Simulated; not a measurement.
**ClH$_{3}$Sn···NH$_{3}$···H$_{2}$O: density, localisation and related maps**

```tsv
atom	x (Å)	y (Å)	z (Å)
Sn	-1.4478	-1.2568	0.3803
Cl	0.7545	-1.6438	1.2146
H	-1.2649	-0.6845	-1.2086
H	-2.1819	-2.7989	0.4618
H	-2.1667	-0.1570	1.4673
H	0.6425	1.3424	-0.3225
N	0.3119	1.9700	0.4140
H	1.6727	-0.6577	-0.7694
O	1.5668	-0.1063	-1.5585
H	-0.6746	2.1556	0.2483
H	0.3855	1.4680	1.2966
H	2.4020	0.3690	-1.6238
```

Core potentials replace the inner electrons of Sn.

Theory: RKS PBE0/def2-SVP.

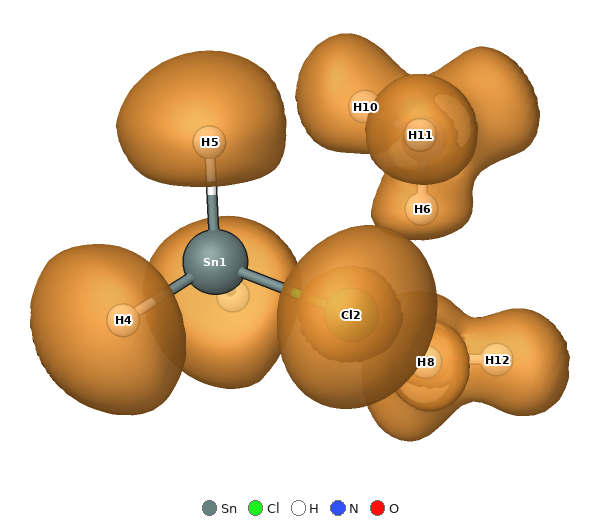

Figure 1. Isosurface of the electron localisation function at 0.75 (orange), seen at a tilt. Only the valence region is drawn (cores and ρ < 0.01 e/Å³ removed).

**Identify the bonds, lone pairs and shells in this picture.**

At this value the surface marks out three regions around hydrogen nuclei, one region wrapped around Cl (its valence shell), one joined region spread over several atoms (H, N), in which their bonds and any lone pairs are merged and one joined region spread over several atoms (H, O), in which their bonds and any lone pairs are merged.


O9···H6 (2.12 Å): the ELF dips to about 0.10 between them; by its geometry a hydrogen bond between the two molecules, with no shared pair. Sn–Cl (2.39 Å): the ELF peaks at about 0.85 in the valence shell of Cl, 0.9 Å from its nucleus, and drops to about 0.15 between the two atoms.

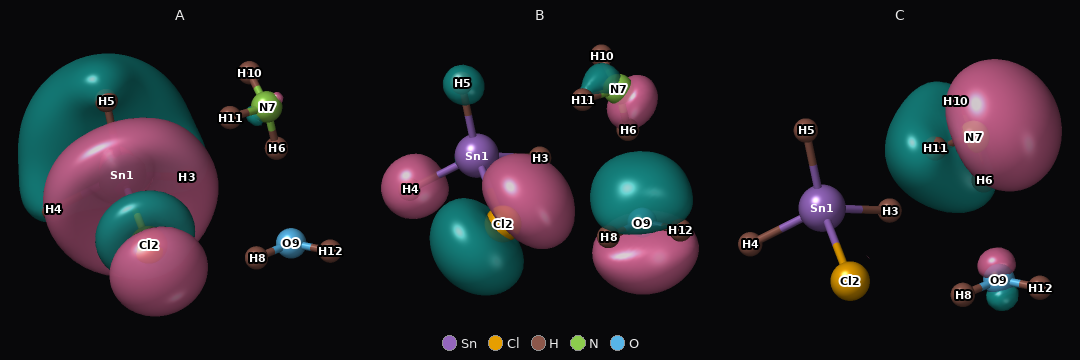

Figure 2. Three frontier orbitals at ±0.08 Å⁻³ᐟ² (teal and pink are the two phases), in no order.

**Order the three orbitals by energy and name them.**

B is the HOMO−1 (−8.63 eV). By Hirshfeld shares it lies mainly on O9 (about 55 %) and Cl2 (about 30 %); largely a combination of lone pairs on O9 and Cl2. C is the HOMO (−6.96 eV). It lies mainly on N7 (about 80 %); largely a lone pair of N7. A is the LUMO (−0.99 eV). It lies mainly on Sn1 (about 60 %) and Cl2 (about 25 %).

**What is the HOMO–LUMO gap?**

5.97 eV between the orbital energies.

The PBE0/def2-SVP relaxation behind this (12 atoms in its input) took 24 s of wall time on 2 threads of Intel Xeon 6975P-C (Granite Rapids), with a peak memory of 0.29 GiB. The command was `dft run input.yaml --threads 2 --pin off --max-ram 3072MiB --backend cpu --events-out ev --progress --plain --runs-dir out`. The host was shared, and the program was a development build.
